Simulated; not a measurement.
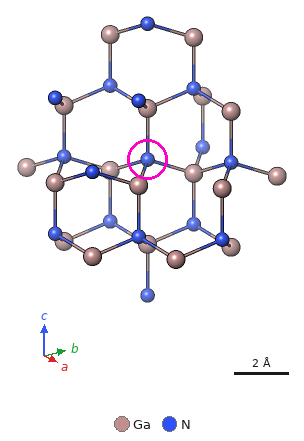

Perfect GaN. Style: ball-and-stick. Shown: the atoms within 5.4 Å of one point, in a slice 5.0 Å thick across the line of sight, slightly off an axis.

Theory: DFT, PBEsol, PAW, plane waves. (plane-wave cutoff 420 eV; k-point mesh 1 × 1 × 1; mesh shifted by (0.25, 0.25, 0.25); collinear spin) Fermi-Dirac smearing of 0.01 eV. A uniform background neutralises the charged cell. The axes drawn are those of the host's conventional cell.

A nitrogen atom is replaced by gallium at the ringed place, in charge state +1. The supercell has 96 sites, and the atoms are relaxed at the host's cell.

Q: How do the neighbours respond?

A: In the host the N atom has 4 Ga at 1.95 Å; the Ga atom ends with 4 Ga at 2.26 to 2.35 Å. Of the host's atoms, a gallium atom moves furthest from its site, by 0.43 Å. The Ga atom itself moves 0.11 Å from where it was put. The cell's net moment is 1.00 μB.

The relaxed defect, seen from the same direction:

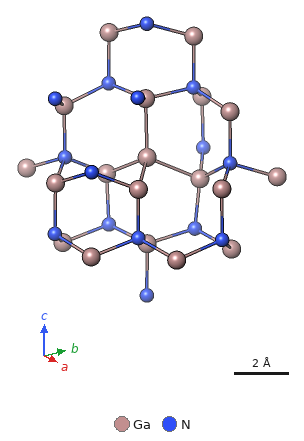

Limits of the set-up: the cell is charged, on a uniform background, and energies carry no finite-size correction.

Cost: the PBEsol relaxation behind this (96 atoms in its input) needed 17 s (wall time) on one NVIDIA GB200 GPU, with 8 threads of Arm Neoverse V2. The command was `dft run in.yaml --threads 8 --pin off --max-ram 118750MiB --runs-dir r --events-out ev --progress --plain --backend cuda --devices 0, --max-vram 170GiB`. The machine was shared with other jobs. The program was a development build.
